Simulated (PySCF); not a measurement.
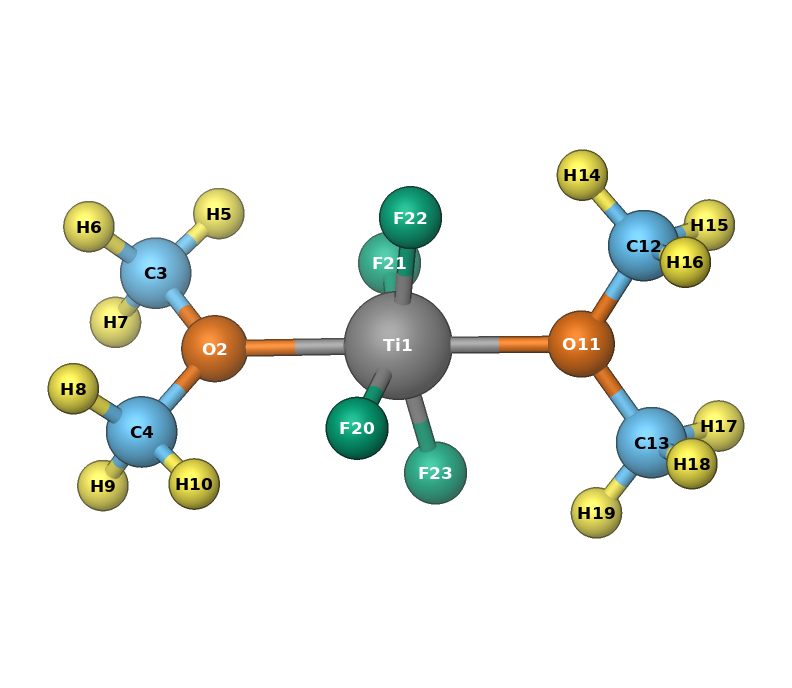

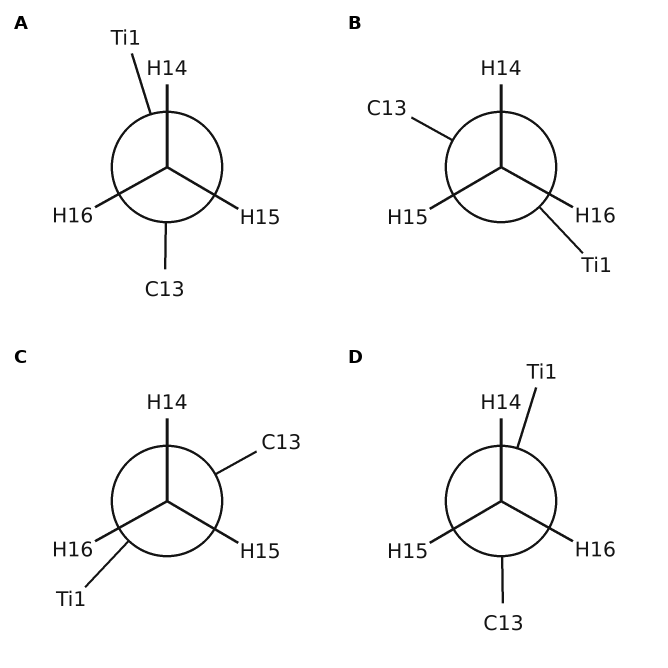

Atoms fade into the background with distance from the viewer. Bonds that would overlap in a projection are set slightly apart. The species is neutral and a spin singlet. The computed structure is the end point of a PBE0-D3(BJ)/def2-SVP optimisation. No frequency run is at hand to confirm it as a minimum.

> Which Newman projection shows the view along C12–O11, with C12 in front?

A. The torsion angle H14–C12–O11–Ti1 is −1°, synperiplanar (eclipsed).

Cost: the PBE0-D3(BJ)/def2-SVP geometry optimisation behind this needed 12 min of wall time on 2 threads of Intel Xeon Platinum 8259CL. Shared host.
